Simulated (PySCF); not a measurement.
# AlH3F− (SMILES [H][Al-]([H])([H])[F]) at BCCD(T)/STO-6G

Aim: the energy change on altering one bond length of AlH3F− at BCCD(T)/STO-6G, from 2 runs. 

Program for the calculation: PySCF 2.14.0.

15 further runs of the same task are left out: 3 that didn't finish, 12 set aside as unsound or not needed.

**1. The molecule**

AlH3F−: 5 atoms, total charge -1, spin state singlet. As SMILES, `[H][Al-]([H])([H])[F]`. Geometry: a GFN2-xTB relaxation, a rough one for these elements and not checked as a minimum.

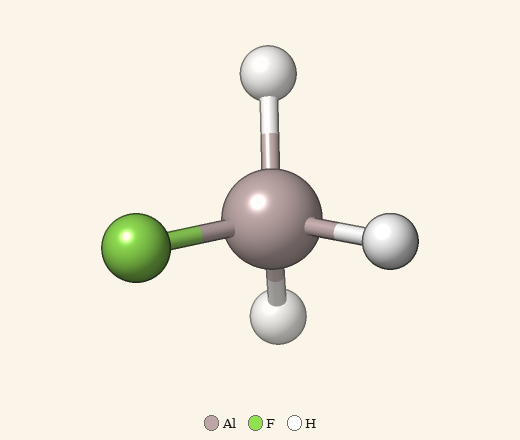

Viewed from a chosen angle; aluminium light grey, fluorine green, hydrogen white.

**2. A single-point energy at BCCD(T)/STO-6G**

File run.py:

```python
from pyscf import gto, scf, cc
from pyscf.cc.bccd import bccd_kernel_

system = gto.M(
    atom='''
Al    -0.001077     0.000397    -0.070940
F      0.021618    -0.036566     3.133053
H      2.891054     0.021713    -1.039954
H     -1.463706     2.518287    -0.982336
H     -1.447889    -2.503830    -1.039803
''',
    verbose=3,
    unit='bohr',
    basis='sto-6g',
    spin=0,
    charge=-1,
    max_memory=1860,
)

mf = scf.RHF(system)
mf.conv_tol = 1e-10
mf.kernel()
if not mf.converged:
    mf = mf.newton().run(mf.mo_coeff, mf.mo_occ)

mycc = cc.CCSD(mf, frozen=6).run()
mycc = bccd_kernel_(mycc, diis=True)
e_t = mycc.ccsd_t()
etot = mycc.e_tot + e_t
print(f'total energy: {etot:.8f} hartree')
```

The run is started by

```console
$ OMP_NUM_THREADS=1 python run.py
```

Log:

```text
converged SCF energy = -341.571363320866
E(CCSD) = -341.6327055880418  E_corr = -0.06134226717588172
BCCD loop starts.

******** <class 'pyscf.cc.ccsd.CCSD'> ********
CC2 = 0
CCSD nocc = 7, nmo = 11
frozen orbitals 6
max_cycle = 50
direct = 0
conv_tol = 1e-07
conv_tol_normt = 1e-05
diis_space = 6
diis_start_cycle = 0
diis_start_energy_diff = 1e+09
Init E_corr(CCSD) = -0.0608226851625965
cycle = 1  E_corr(CCSD) = -0.0646402664734128  dE = -0.00381758131  norm(t1,t2) = 0.0312051
cycle = 2  E_corr(CCSD) = -0.0635829800013348  dE = 0.00105728647  norm(t1,t2) = 0.00567056
cycle = 3  E_corr(CCSD) = -0.0635246389287113  dE = 5.83410726e-05  norm(t1,t2) = 0.00237062
cycle = 4  E_corr(CCSD) = -0.0633476503954561  dE = 0.000176988533  norm(t1,t2) = 0.000715477
cycle = 5  E_corr(CCSD) = -0.0633338610588522  dE = 1.37893366e-05  norm(t1,t2) = 0.0001009
cycle = 6  E_corr(CCSD) = -0.0633315239541885  dE = 2.33710466e-06  norm(t1,t2) = 3.29197e-05
cycle = 7  E_corr(CCSD) = -0.063331893845783  dE = -3.69891594e-07  norm(t1,t2) = 8.68287e-06
cycle = 8  E_corr(CCSD) = -0.063332047017068  dE = -1.53171285e-07  norm(t1,t2) = 2.39768e-06
cycle = 9  E_corr(CCSD) = -0.0633320703980378  dE = -2.33809698e-08  norm(t1,t2) = 5.61172e-07
CCSD converged
E(CCSD) = -341.6324201832807  E_corr = -0.06333207039803784
BCC iter:    0  E:    -341.632420183281  dE:    2.854e-04  |t1|:    4.358e-03

******** <class 'pyscf.cc.ccsd.CCSD'> ********
CC2 = 0
CCSD nocc = 7, nmo = 11
frozen orbitals 6
max_cycle = 50
direct = 0
conv_tol = 1e-07
conv_tol_normt = 1e-05
diis_space = 6
diis_start_cycle = 0
diis_start_energy_diff = 1e+09
Init E_corr(CCSD) = -0.0630849081952322
cycle = 1  E_corr(CCSD) = -0.0626967166978933  dE = 0.000388191497  norm(t1,t2) = 0.00370267
cycle = 2  E_corr(CCSD) = -0.062815553026395  dE = -0.000118836329  norm(t1,t2) = 0.000666765
cycle = 3  E_corr(CCSD) = -0.0628297840828979  dE = -1.42310565e-05  norm(t1,t2) = 0.000263565
cycle = 4  E_corr(CCSD) = -0.0628500247337231  dE = -2.02406508e-05  norm(t1,t2) = 8.06657e-05
cycle = 5  E_corr(CCSD) = -0.0628518715613811  dE = -1.84682766e-06  norm(t1,t2) = 1.28585e-05
cycle = 6  E_corr(CCSD) = -0.062852111827818  dE = -2.40266437e-07  norm(t1,t2) = 4.21243e-06
cycle = 7  E_corr(CCSD) = -0.0628520435560892  dE = 6.82717288e-08  norm(t1,t2) = 1.32089e-06
CCSD converged
E(CCSD) = -341.6324513253846  E_corr = -0.06285204355608923
BCC iter:    1  E:    -341.632451325385  dE:   -3.114e-05  |t1|:    1.506e-05

******** <class 'pyscf.cc.ccsd.CCSD'> ********
CC2 = 0
CCSD nocc = 7, nmo = 11
frozen orbitals 6
max_cycle = 50
direct = 0
conv_tol = 1e-07
conv_tol_normt = 1e-05
diis_space = 6
diis_start_cycle = 0
diis_start_energy_diff = 1e+09
Init E_corr(CCSD) = -0.0628526434417393
cycle = 1  E_corr(CCSD) = -0.0628537379549546  dE = -1.09451322e-06  norm(t1,t2) = 1.29502e-05
cycle = 2  E_corr(CCSD) = -0.0628532820468043  dE = 4.5590815e-07  norm(t1,t2) = 2.46796e-06
cycle = 3  E_corr(CCSD) = -0.0628532918625681  dE = -9.81576384e-09  norm(t1,t2) = 1.26105e-06
CCSD converged
E(CCSD) = -341.6324512360308  E_corr = -0.06285329186256811
BCC iter:    2  E:    -341.632451236031  dE:    8.935e-08  |t1|:    4.159e-07
CCSD(T) correction = -0.0013919169358154
total energy: -341.63384315 hartree
```

Run time: 1.2 s. Hardware: 1 thread of Arm Neoverse V1, shared host; peak memory 0.1 GiB.

**3. The distorted shape at the same level**

File run.py:

```python
from pyscf import gto, cc
from pyscf.cc.bccd import bccd_kernel_

mol = gto.M(
    atom='''
Al    -0.012425     0.018880    -1.673026
F      0.021618    -0.036566     3.133053
H      2.879706     0.040196    -2.642039
H     -1.475054     2.536770    -2.584422
H     -1.459237    -2.485347    -2.641888
''',
    basis='sto-6g',
    verbose=3,
    unit='bohr',
    charge=-1,
    max_memory=1860,
)

hf = mol.RHF()
hf.conv_tol = 1e-10
hf.kernel()
if not hf.converged:
    hf = hf.newton().run(hf.mo_coeff, hf.mo_occ)

mycc = cc.CCSD(hf, frozen=6).run()
mycc = bccd_kernel_(mycc, diis=True)
e_t = mycc.ccsd_t()
energy = mycc.e_tot + e_t
print('E(%s) = %.9f' % ('BCCD(T)', energy))
```

The run is started by

```console
$ OMP_NUM_THREADS=1 python run.py
```

Log:

```text
converged SCF energy = -341.388030855683
E(CCSD) = -341.4771444258358  E_corr = -0.08911357015291026
BCCD loop starts.

******** <class 'pyscf.cc.ccsd.CCSD'> ********
CC2 = 0
CCSD nocc = 7, nmo = 11
frozen orbitals 6
max_cycle = 50
direct = 0
conv_tol = 1e-07
conv_tol_normt = 1e-05
diis_space = 6
diis_start_cycle = 0
diis_start_energy_diff = 1e+09
Init E_corr(CCSD) = -0.0752373684031254
cycle = 1  E_corr(CCSD) = -0.135882417413073  dE = -0.060645049  norm(t1,t2) = 0.217012
cycle = 2  E_corr(CCSD) = -0.108774117636478  dE = 0.0271082998  norm(t1,t2) = 0.0945277
cycle = 3  E_corr(CCSD) = -0.117106390215794  dE = -0.00833227258  norm(t1,t2) = 0.0497278
cycle = 4  E_corr(CCSD) = -0.115861343387608  dE = 0.00124504683  norm(t1,t2) = 0.0102358
cycle = 5  E_corr(CCSD) = -0.115461398086438  dE = 0.000399945301  norm(t1,t2) = 0.00257908
cycle = 6  E_corr(CCSD) = -0.115328922632596  dE = 0.000132475454  norm(t1,t2) = 0.000726685
cycle = 7  E_corr(CCSD) = -0.115365157072677  dE = -3.62344401e-05  norm(t1,t2) = 0.000187284
cycle = 8  E_corr(CCSD) = -0.115372635762309  dE = -7.47868963e-06  norm(t1,t2) = 5.8002e-05
cycle = 9  E_corr(CCSD) = -0.115372742922226  dE = -1.07159917e-07  norm(t1,t2) = 1.69325e-05
cycle = 10  E_corr(CCSD) = -0.115372368378818  dE = 3.74543409e-07  norm(t1,t2) = 5.17309e-06
cycle = 11  E_corr(CCSD) = -0.115372217737368  dE = 1.5064145e-07  norm(t1,t2) = 1.04627e-06
cycle = 12  E_corr(CCSD) = -0.115372182441366  dE = 3.5296002e-08  norm(t1,t2) = 4.14649e-07
CCSD converged
E(CCSD) = -341.47652336298  E_corr = -0.1153721824413656
BCC iter:    0  E:    -341.476523362980  dE:    6.211e-04  |t1|:    4.480e-02

******** <class 'pyscf.cc.ccsd.CCSD'> ********
CC2 = 0
CCSD nocc = 7, nmo = 11
frozen orbitals 6
max_cycle = 50
direct = 0
conv_tol = 1e-07
conv_tol_normt = 1e-05
diis_space = 6
diis_start_cycle = 0
diis_start_energy_diff = 1e+09
Init E_corr(CCSD) = -0.109754771557277
cycle = 1  E_corr(CCSD) = -0.0992192468057756  dE = 0.0105355248  norm(t1,t2) = 0.0495739
cycle = 2  E_corr(CCSD) = -0.104893318900792  dE = -0.0056740721  norm(t1,t2) = 0.0220162
cycle = 3  E_corr(CCSD) = -0.103438790734702  dE = 0.00145452817  norm(t1,t2) = 0.0109645
cycle = 4  E_corr(CCSD) = -0.104075962076755  dE = -0.000637171342  norm(t1,t2) = 0.00312115
cycle = 5  E_corr(CCSD) = -0.104109561586484  dE = -3.35995097e-05  norm(t1,t2) = 0.000506345
cycle = 6  E_corr(CCSD) = -0.104102583000251  dE = 6.97858623e-06  norm(t1,t2) = 0.0001962
cycle = 7  E_corr(CCSD) = -0.104102711614631  dE = -1.2861438e-07  norm(t1,t2) = 5.09145e-05
cycle = 8  E_corr(CCSD) = -0.104102718203826  dE = -6.5891953e-09  norm(t1,t2) = 1.5533e-05
cycle = 9  E_corr(CCSD) = -0.104102761392919  dE = -4.31890925e-08  norm(t1,t2) = 5.95419e-06
CCSD converged
E(CCSD) = -341.4766835151585  E_corr = -0.1041027613929188
BCC iter:    1  E:    -341.476683515158  dE:   -1.602e-04  |t1|:    2.763e-04

******** <class 'pyscf.cc.ccsd.CCSD'> ********
CC2 = 0
CCSD nocc = 7, nmo = 11
frozen orbitals 6
max_cycle = 50
direct = 0
conv_tol = 1e-07
conv_tol_normt = 1e-05
diis_space = 6
diis_start_cycle = 0
diis_start_energy_diff = 1e+09
Init E_corr(CCSD) = -0.104103295329057
cycle = 1  E_corr(CCSD) = -0.104098172108208  dE = 5.12322085e-06  norm(t1,t2) = 0.000247919
cycle = 2  E_corr(CCSD) = -0.104105202598598  dE = -7.03049039e-06  norm(t1,t2) = 5.79454e-05
cycle = 3  E_corr(CCSD) = -0.104100862327603  dE = 4.34027099e-06  norm(t1,t2) = 2.79267e-05
cycle = 4  E_corr(CCSD) = -0.104100951814869  dE = -8.94872654e-08  norm(t1,t2) = 1.06567e-05
cycle = 5  E_corr(CCSD) = -0.104100978877403  dE = -2.70625346e-08  norm(t1,t2) = 3.91533e-06
CCSD converged
E(CCSD) = -341.4766814201565  E_corr = -0.1041009788774033
BCC iter:    2  E:    -341.476681420156  dE:    2.095e-06  |t1|:    2.717e-05

******** <class 'pyscf.cc.ccsd.CCSD'> ********
CC2 = 0
CCSD nocc = 7, nmo = 11
frozen orbitals 6
max_cycle = 50
direct = 0
conv_tol = 1e-07
conv_tol_normt = 1e-05
diis_space = 6
diis_start_cycle = 0
diis_start_energy_diff = 1e+09
Init E_corr(CCSD) = -0.104099493869288
cycle = 1  E_corr(CCSD) = -0.104095772043015  dE = 3.72182627e-06  norm(t1,t2) = 2.4728e-05
cycle = 2  E_corr(CCSD) = -0.104097659824558  dE = -1.88778154e-06  norm(t1,t2) = 7.36087e-06
cycle = 3  E_corr(CCSD) = -0.104097314068257  dE = 3.457563e-07  norm(t1,t2) = 3.34036e-06
cycle = 4  E_corr(CCSD) = -0.104097612141587  dE = -2.9807333e-07  norm(t1,t2) = 1.19493e-06
cycle = 5  E_corr(CCSD) = -0.104097690912676  dE = -7.87710881e-08  norm(t1,t2) = 4.2813e-07
CCSD converged
E(CCSD) = -341.4766820872964  E_corr = -0.1040976909126756
BCC iter:    3  E:    -341.476682087296  dE:   -6.671e-07  |t1|:    2.472e-06
CCSD(T) correction = -0.00177179489460231
E(BCCD(T)) = -341.478453882
```

Wall time 1.5 s (1 thread of Arm Neoverse V1, shared host); peak memory 0.12 GiB.

**4. What came out**

Level: BCCD(T)/STO-6G, 6 core orbitals frozen.

| quantity | value |
| --- | --- |
| first shape: total energy | -341.63384 Eh |
| first shape: correlation energy (6 core orbitals frozen) | -62.5 mEh |
| first shape: (T) correction | -1.39 mEh |
| distorted shape: total energy | -341.47845 Eh |
| distorted shape: correlation energy (6 core orbitals frozen) | -90.4 mEh |
| distorted shape: (T) correction | -1.77 mEh |
| energy change with the Al1–F2 bond stretched from 1.696 to 2.544 Å | 4.228 eV |

In words: With the Al1–F2 bond stretched from 1.696 to 2.544 Å the energy rises by 4.23 eV (98 kcal/mol). The first shape isn't relaxed at this level, so the change isn't measured from a minimum. The minimal basis adds a large error of its own. The triples (first shape) make up 2.2 % of the correlation energy. The triples (distorted shape) make up 2.0 % of the correlation energy.
